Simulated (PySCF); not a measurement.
**What a change does: excited-state calculation on C₂H₉FGeSi**

System: C₂H₉FGeSi, SMILES C[Si](C)(F)[GeH3].
Method of run A: TDDFT PBE0/6-31G*, vertical, gas phase, core orbitals frozen in the response (PySCF 2.14.0).

The geometry comes from this level: PBE0-D3(BJ)/def2-SVP. Text and figures count atoms from 1; the logs count them from 0 in places.

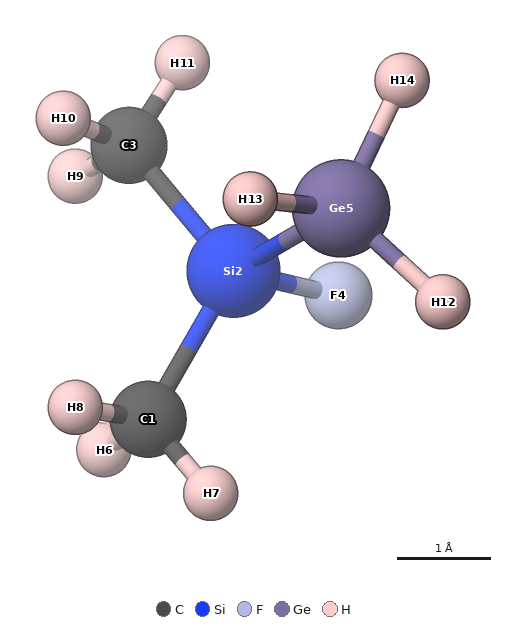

**Figure 1.** The structure (ball-and-stick view, seen at a tilt; atoms are numbered from 1 in the order of the input). Sticks mark near contacts.

## Input file, run A
```
{"job": {"kind": "uv", "xc": "PBE0", "basis": "6-31G*"}, "charge": 0, "multiplicity": 1}
C     -1.221517    -1.364273    -0.128390
Si    -0.224444     0.215044    -0.118294
C     -0.870413     1.435591     1.139236
F     -0.369263     0.903760    -1.600802
Ge     2.094502    -0.218936     0.219350
H     -2.279571    -1.149091    -0.348081
H     -0.849445    -2.069095    -0.887090
H     -1.169594    -1.859942     0.854051
H     -1.954157     1.591514     1.020260
H     -0.688319     1.064238     2.160772
H     -0.366790     2.408847     1.038332
H      2.693368    -1.038157    -0.939901
H      2.300819    -1.026454     1.518939
H      2.900441     1.088373     0.350739
```

The first line tells a small driver script what to run in PySCF; the rest is the geometry in Å.

Launched with:
```bash
OMP_NUM_THREADS=1 python <driver script> task.json out
```

Hardware: 1 CPU thread, shared host.

## Output (run A)
```
coarse grid: 51736 points
cycle   1  E = -2547.0702104319  dE = -5.186e-01  |g| = 7.073e-01  |ddm| = 3.123e+00
cycle   2  E = -2547.0023861624  dE =  6.782e-02  |g| = 9.605e-01  |ddm| = 1.337e+00
cycle   3  E = -2547.1576489545  dE = -1.553e-01  |g| = 1.076e-01  |ddm| = 8.490e-01
cycle   4  E = -2547.1597379630  dE = -2.089e-03  |g| = 2.144e-02  |ddm| = 9.476e-02
cycle   5  E = -2547.1598424787  dE = -1.045e-04  |g| = 3.994e-03  |ddm| = 2.698e-02
cycle   6  E = -2547.1598481774  dE = -5.699e-06  |g| = 8.173e-04  |ddm| = 7.562e-03
final grid: 107336 points
cycle   7  E = -2547.1598585971  dE = -3.244e-08  |g| = 9.107e-04  |ddm| = 1.565e-03
cycle   8  E = -2547.1598585859  dE =  1.117e-08  |g| = 1.031e-03  |ddm| = 1.247e-03
cycle   9  E = -2547.1598587088  dE = -1.229e-07  |g| = 3.667e-05  |ddm| = 5.761e-04
cycle  10  E = -2547.1598587091  dE = -3.838e-10  |g| = 5.924e-06  |ddm| = 4.798e-05
converged SCF energy = -2547.1598587091

Static polarisability (au): isotropic 71.006, principal 60.552 68.761 83.704

Singlet excitations
state   eV       nm        f      main configurations
  1   7.0465    176.0   0.03364   H->L 0.97
  2   7.6107    162.9   0.05520   H->L+1 0.94
  3   7.9897    155.2   0.01518   H-1->L 0.96
  4   8.1178    152.7   0.19769   H->L+2 0.79, H->L+3 0.14
  5   8.4291    147.1   0.33007   H->L+3 0.81, H->L+2 0.10
  6   8.7298    142.0   0.17577   H-1->L+1 0.92
  7   8.8353    140.3   0.00349   H-3->L 0.81, H-2->L+1 0.15
  8   8.9207    139.0   0.00035   H-1->L+2 0.94
  9   9.1308    135.8   0.05307   H->L+4 0.57, H-2->L 0.29
 10   9.2637    133.8   0.15010   H-2->L 0.41, H->L+4 0.31, H-3->L+1 0.10

Triplet excitations (Tamm-Dancoff, eV): 6.2313 6.7393 7.0242 7.6728
```

The input of run B differs as follows (lines with − go, lines with + come):
```diff
-"basis": "6-31G*"
+"basis": "def2-TZVP"
```

How does run B compare with run A?

The total energy of run B is 250.7 kcal/mol lower, which measures the change of settings and not a stability. The HOMO goes from −7.65 to −7.79 eV. The LUMO goes from 0.68 to 0.28 eV. The lowest excitation goes from 7.05 to 6.80 eV. The strongest computed line goes from 8.43 to 8.51 eV (the strongest in each run, whichever transition that is). The SCF takes 11 iterations against 10. The basis functions go from 110 to 232.

## Output (run B)
```
coarse grid: 51736 points
cycle   1  E = -2547.4552855112  dE = -5.216e-01  |g| = 8.853e-01  |ddm| = 2.690e+00
cycle   2  E = -2547.3650925622  dE =  9.019e-02  |g| = 1.197e+00  |ddm| = 1.174e+00
cycle   3  E = -2547.5560997426  dE = -1.910e-01  |g| = 1.461e-01  |ddm| = 7.995e-01
cycle   4  E = -2547.5591882575  dE = -3.089e-03  |g| = 2.913e-02  |ddm| = 8.980e-02
cycle   5  E = -2547.5593226195  dE = -1.344e-04  |g| = 6.987e-03  |ddm| = 2.525e-02
cycle   6  E = -2547.5593351938  dE = -1.257e-05  |g| = 1.075e-03  |ddm| = 7.845e-03
cycle   7  E = -2547.5593353941  dE = -2.003e-07  |g| = 4.372e-04  |ddm| = 9.606e-04
final grid: 107336 points
cycle   8  E = -2547.5593394291  dE = -1.115e-07  |g| = 4.743e-04  |ddm| = 2.668e-03
cycle   9  E = -2547.5593394137  dE =  1.542e-08  |g| = 5.352e-04  |ddm| = 6.660e-04
cycle  10  E = -2547.5593394785  dE = -6.484e-08  |g| = 2.288e-05  |ddm| = 3.438e-04
cycle  11  E = -2547.5593394786  dE = -8.004e-11  |g| = 1.046e-05  |ddm| = 2.029e-05
converged SCF energy = -2547.5593394786

Static polarisability (au): isotropic 82.850, principal 71.534 82.122 94.892

Singlet excitations
state   eV       nm        f      main configurations
  1   6.7985    182.4   0.03413   H->L 0.96
  2   7.2512    171.0   0.07131   H->L+1 0.95
  3   7.4035    167.5   0.07006   H->L+2 0.98
  4   7.7846    159.3   0.01639   H-1->L 0.96
  5   8.2044    151.1   0.12105   H->L+3 0.78, H-1->L+1 0.09
  6   8.3672    148.2   0.11936   H-1->L+1 0.84
  7   8.4856    146.1   0.03030   H-3->L 0.52, H-1->L+2 0.35, H-2->L+1 0.09
  8   8.4920    146.0   0.07460   H-1->L+2 0.51, H-3->L 0.18, H->L+4 0.11
  9   8.5094    145.7   0.17130   H->L+4 0.62, H-2->L 0.15
 10   8.6062    144.1   0.00498   H->L+6 0.91

Triplet excitations (Tamm-Dancoff, eV): 5.9091 6.3072 6.9977 7.2305
```

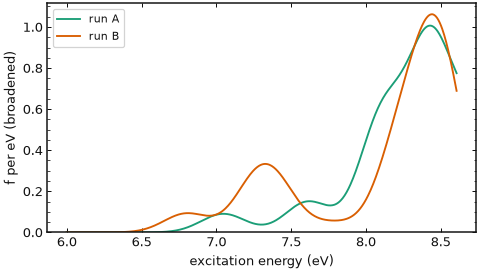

**Figure 2.** Absorption of the two runs from their computed states, each broadened by a Gaussian of 0.35 eV full width; the range ends where the shorter list of states ends.

## The two runs side by side

| quantity | run A | run B |
| --- | --- | --- |
| outcome | converged | converged |
| total energy (hartree) | −2547.159859 | −2547.559339 |
| HOMO (eV) | −7.65 | −7.79 |
| LUMO (eV) | 0.68 | 0.28 |
| dipole moment (D) | 1.97 | 1.96 |
| lowest excitation (eV) | 7.05 | 6.80 |
| SCF iterations | 10 | 11 |
| strongest computed line (eV) | 8.43 | 8.51 |
| basis functions | 110 | 232 |
| wall time (shared host) | 17 s | 52 s |

For both runs: Spin–orbit coupling is left out, which matters for the heavy atoms.

Hardware used for the timed runs behind this: one thread of Arm Neoverse V2. The machines were shared with other jobs.
